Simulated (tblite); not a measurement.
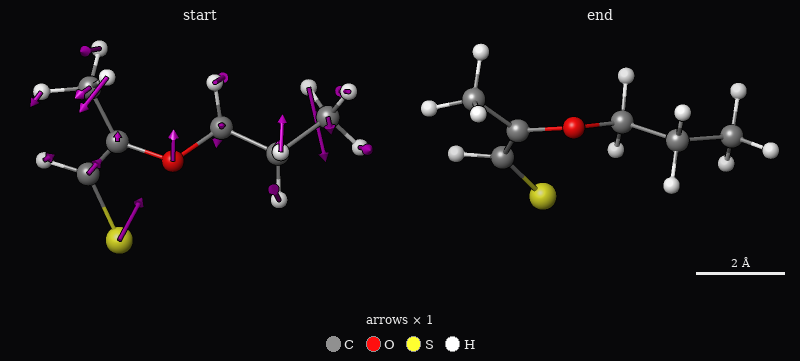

The structure of C$_{6}$H$_{11}$OS (charge −1) before (left) and after (right) a relaxation, at one scale. The purple arrows give the displacements, at their true length.

Style: ball-and-stick. Shown at a tilt.

All numbers below come from GFN2-xTB geometry optimisation, gas phase in tblite 0.8.0. 

**Summarise the run.**

After 180 geometry steps the energy has fallen by 17.1 kcal/mol. An H atom moves most after the best rigid fit: 1.81 Å. Largest moves by element: H 1.81 Å, S 1.34 Å, O 0.80 Å, C 0.60 Å. Some distances before and after: C–S 1.795 → 1.718 Å, C–C 1.472 → 1.509 Å, C–C 1.491 → 1.525 Å, C–H 1.117 → 1.092 Å. Among the angles between lasting bonds that change: O–C–C 124.3° → 109.5°, O–C–C 117.3° → 128.4°, C–C–S 120.8° → 131.7°. Among other motions, groups turn about C–O by about 70°, C–C by about 50°, C–C by about 25°.

Run time: the GFN2-xTB geometry optimisation behind this (19 atoms in its input) took 1.2 s of wall time on one thread of Intel Xeon Platinum 8488C, with a peak memory of 0.18 GiB. The host was shared, so the time is rough.
